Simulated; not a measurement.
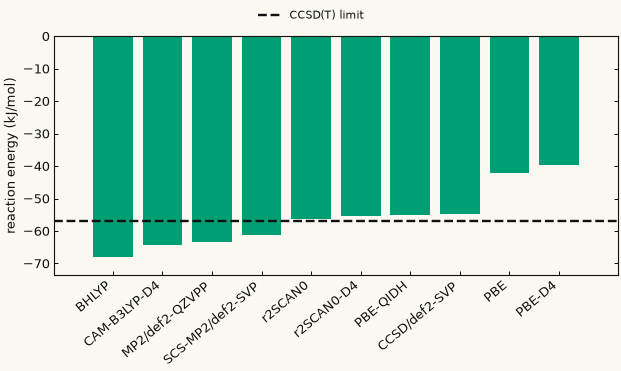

Electronic reaction energy of Si₃NH₉ (N[SiH]([SiH3])[SiH3]) + NH₃ (N) → Si₂N₂H₈ (N[SiH](N)[SiH3]) + SiH₄ ([SiH4]) (SMILES in brackets) at several levels (functionals in def2-TZVPP unless a basis is named), isolated molecules at PBE0-D4 triple-zeta geometries, minima by their frequencies, no zero-point or thermal terms. The line is frozen-core CCSD(T) at the basis limit (MP2 extrapolated from triple and quadruple zeta, plus CCSD(T) less MP2 in a smaller set). PBE-QIDH holds a correlation term that converges slowly with the basis, so part of the distance to the limit is basis error. No dispersion term is added to BHLYP, r2SCAN0, PBE-QIDH and PBE. The distance of MP2/def2-QZVPP, SCS-MP2/def2-SVP and CCSD/def2-SVP to the limit includes basis error.

> What do zero-point energy and temperature add?

Zero-point change −5.1 kJ/mol; at 298.15 K and 1 bar the CCSD(T) limit plus thermal terms gives an enthalpy of reaction of −64.2 and a free energy of −59.2 kJ/mol (harmonic PBE0-D4 modes, ideal gas).

> What range do the values span, the line included?

From −68.1 kJ/mol (BHLYP) to −39.8 kJ/mol (PBE-D4).
